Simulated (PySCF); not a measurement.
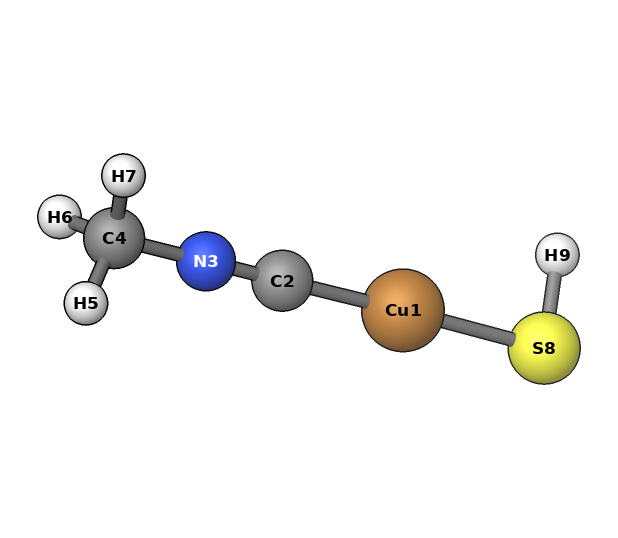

Charge 0, singlet. Computed geometry: PBE0-D3(BJ)/def2-SVP optimisation. No frequency run is at hand to confirm it as a minimum. Level of theory: delta-SCF UKS SCAN, pcX-2 on the ionised atom (unc-x2c-TZVPall on a metal), pcseg-1 elsewhere, spin-free X2C (PySCF 2.14.0).

Give the core-electron binding energies (to vacuum; p and d levels without spin–orbit splitting) of Cu1 2p, C2 1s, N3 1s, C4 1s, S8 1s, S8 2p.

| atom | level | binding energy (eV) |
| --- | --- | --- |
| Cu1 | 2p | 945.1 |
| C2 | 1s | 292.4 |
| N3 | 1s | 406.6 |
| C4 | 1s | 293.8 |
| S8 | 1s | 2475.1 |
| S8 | 2p | 167.7 |

Cost: the PySCF run behind this (9 atoms in its input) took 39 s of wall time on one thread of Arm Neoverse V1, with a peak memory of 0.58 GiB. The host was shared with other jobs, which can slow a run.
